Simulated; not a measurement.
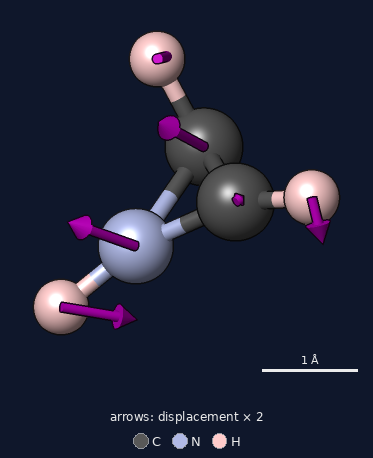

This is a relaxation of C$_{2}$H$_{3}$N. The starting structure is drawn; purple arrows show the displacements, 2 times their true length. The two geometries are superimposed by the best rigid fit.

The picture is a ball-and-stick view, seen at a tilt.

Level of theory: RKS PBE-D4/def2-SVP.

The input:
```yaml
crystal:
  periodic: [false, false, false]
  atoms:
    - {symbol: C, position_ang: [0.072017, 0.320040, 0.944481]}
    - {symbol: C, position_ang: [0.464634, 0.293289, -0.505449]}
    - {symbol: N, position_ang: [-0.672296, -0.209029, -0.248530]}
    - {symbol: H, position_ang: [-1.596652, -0.585800, -0.458316]}
    - {symbol: H, position_ang: [1.254276, 0.675535, -1.124638]}
    - {symbol: H, position_ang: [0.542826, -0.502206, 1.419719]}
basis:
  gaussian: {orbitals: def2-SVP}
hamiltonian: {xc: pbe, dispersion: d4}
relax: {f_tol: 0.03, max_steps: 250}
```

Launched with:
```bash
dft run in.yaml --threads 2 --pin off --events-out ev --progress --plain --max-ram 4352MiB
```

Describe the change and its energy.

Over 12 accepted moves (14 points after the start) the energy falls by 46.9 kcal/mol. Largest force component: 4.1 eV/Å at the start, 0.017 eV/Å at the end. The line search rejected the trial steps at points 9, 11 of the run, counted from 0. The atom that moves furthest after the best rigid fit is N3 (0.50 Å). By element the largest moves are N 0.50 Å, C 0.50 Å, H 0.47 Å. Some distances before and after: C2–N3 1.269 → 1.520 Å, C1–C2 1.502 → 1.291 Å, C1–H6 1.060 → 1.093 Å, N3–H4 1.020 → 1.044 Å. Among the angles between lasting bonds that change: C2–N3–H4 156.4° → 106.3°, C2–C1–H6 107.6° → 156.3°, C1–N3–H4 137.9° → 106.3°.

Timing: the run behind this (6 atoms in its input) needed 7.5 s on 2 threads of AMD EPYC 7B13. The host was shared, and the program was a development build.
